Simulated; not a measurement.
Input file:

```
crystal:
  periodic: [false, false, false]
  atoms:
    - {symbol: C, position_ang: [-0.041572, 1.774917, 0.901423]}
    - {symbol: Sn, position_ang: [0.242271, -0.331189, 0.739573]}
    - {symbol: F, position_ang: [2.164725, -0.538692, 0.886532]}
    - {symbol: Si, position_ang: [-0.331791, -1.399563, -1.523094]}
    - {symbol: H, position_ang: [-1.105328, 2.016206, 0.891703]}
    - {symbol: H, position_ang: [0.396844, 2.120064, 1.837837]}
    - {symbol: H, position_ang: [0.448793, 2.275509, 0.067084]}
    - {symbol: H, position_ang: [-0.356933, -1.168085, 2.108345]}
    - {symbol: H, position_ang: [-1.801188, -1.322587, -1.742707]}
    - {symbol: H, position_ang: [0.359489, -0.660714, -2.610539]}
    - {symbol: H, position_ang: [0.090090, -2.822966, -1.535456]}
basis:
  gaussian: {orbitals: def2-TZVPP}
hamiltonian: {xc: pbe0, dispersion: d4}
output: {orbitals: {seedname: orbitals}}
```

Run with:

```sh
dft run in.yaml --threads 4 --pin off --events-out ev --progress --plain --max-ram 10444MiB
```

Geometry: PBE0-D4/def2-TZVP; core potentials replace the inner electrons of Sn.

The calculation used RKS PBE0-D4/def2-TZVPP.

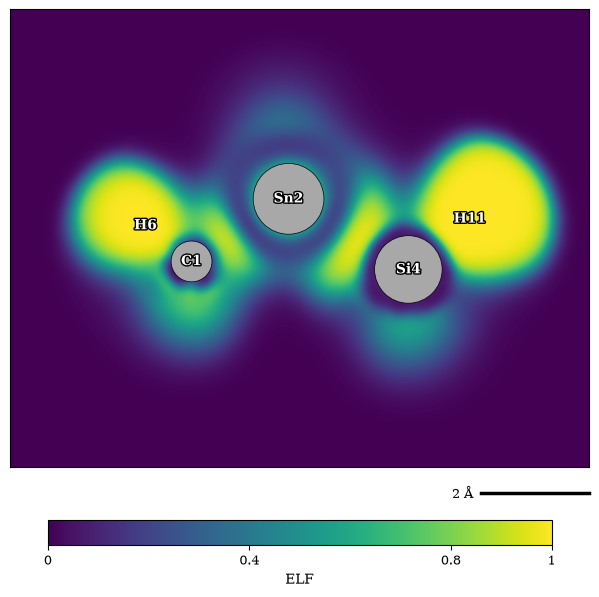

CH7FSiSn (SMILES [CH3][SnH]([F])[SiH3]). ELF on the plane of atoms C1, Sn2 and Si4. Grey discs cover the atomic cores.

Q: Describe what can be read from this map.

A:
- Atoms in the plane: C, Sn, Si and H.
- C–Sn (2.13 Å): the ELF peaks at about 0.90 in the valence shell of C, 0.7 Å from its nucleus, and drops to about 0.20 between the two atoms.
- Si–Sn (2.57 Å): the ELF peaks at about 0.95 between the atoms; a covalent bond.
- C–H (1.09 Å): the ELF climbs to about 1 towards the hydrogen, as it does in any bond to H (a covalent bond by its length).
- Si–H (1.48 Å): the ELF climbs to about 1 towards the hydrogen.

Cost: the PBE0-D4/def2-TZVPP single point behind this (11 atoms in its input) took 3.1 s of wall time on 4 threads of AMD EPYC 7B13. The host was shared, and the program was a development build.
